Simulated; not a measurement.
# Counting the atoms in a cell of SiGe₇

SiGe₇, cubic, space group P4̄3m (No. 215), a = 5.588 Å. This is the relaxed structure, by LDA.

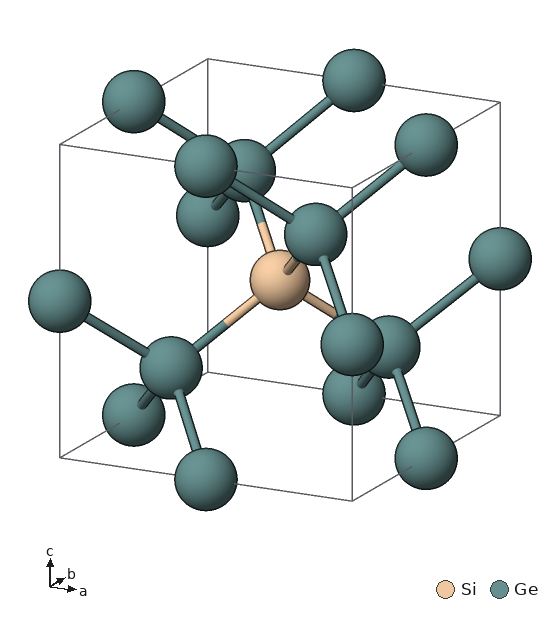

The picture shows more atoms than one cell owns: a corner is shared by eight cells, an edge by four and a face by two. That gives:

| element | place | drawn | share of each | atoms |
| --- | --- | --- | --- | --- |
| Si | inside | 1 | 1 | 1 |
| Ge | on an edge | 12 | 1/4 | 3 |
| Ge | inside | 4 | 1 | 4 |

So the cell holds 1 Si and 7 Ge, which is one formula unit of SiGe₇.

Its volume is 174.51 Å³ and the atoms in it weigh 536.50 u, so the density is 536.50 × 1.6605 / 174.51 = 5.10 g/cm³.

This arrangement was built for the calculation; it isn't taken from a measured crystal.

Measured cost: 13 s on 4 threads of Arm Neoverse V2, shared host (cell relaxation, LDA, SiGe7, 8 atoms, k-mesh 6×6×6, cutoff 420 eV).
